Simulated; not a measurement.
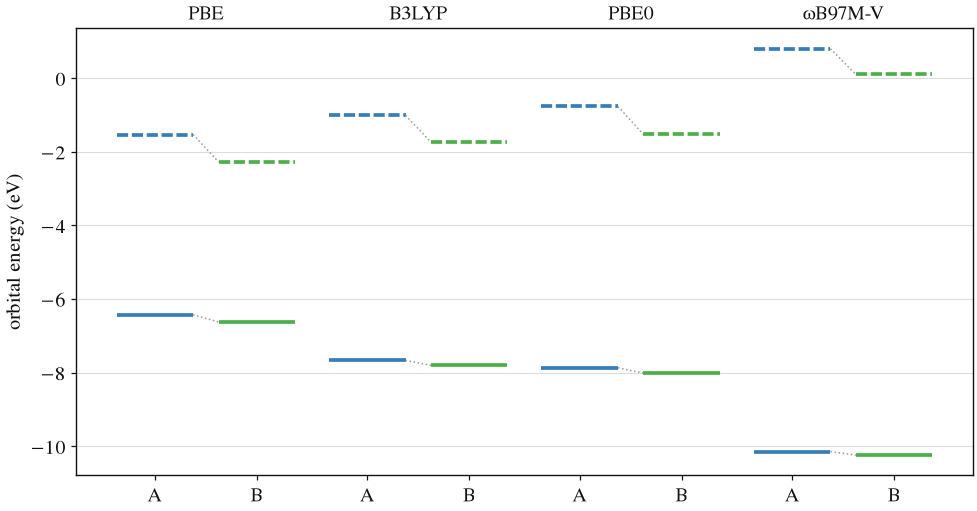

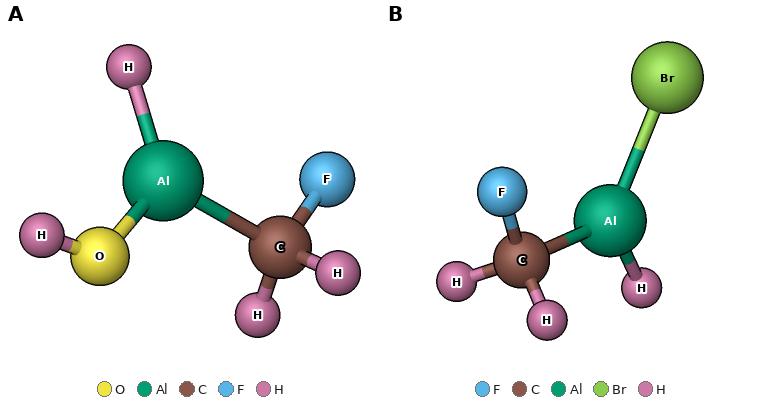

One change: A, CH₄AlFO (SMILES [OH][AlH][CH2]F), becomes B, CH₃AlBrF (SMILES F[CH2][AlH][Br]). OH on Al is replaced by Br. HOMO (solid) and LUMO (dashed) computed in def2-TZVPP at PBE0-D4/def2-TZVP geometries, both minima by their frequencies, gas phase. Empty levels above zero depend strongly on the basis.

Q: What does the change do to HOMO and LUMO?

A: PBE: the HOMO falls by 0.20 eV, the LUMO falls by 0.74 eV, and the separation goes from 4.89 to 4.35 eV. B3LYP: the HOMO falls by 0.14 eV, the LUMO falls by 0.73 eV, and the separation goes from 6.65 to 6.06 eV. PBE0: the HOMO falls by 0.15 eV, the LUMO falls by 0.76 eV, and the separation goes from 7.10 to 6.48 eV. ωB97M-V: the HOMO falls by 0.09 eV, the LUMO falls by 0.70 eV, and the separation goes from 10.95 to 10.34 eV.

Q: Do the functionals agree on the effect?

A: They agree on the direction for both levels; the HOMO shift lies between −0.20 and −0.09 eV and the LUMO shift between −0.76 and −0.70 eV, while the separations themselves differ by up to 6.1 eV between functionals.

Note: one conformer of each flexible molecule.
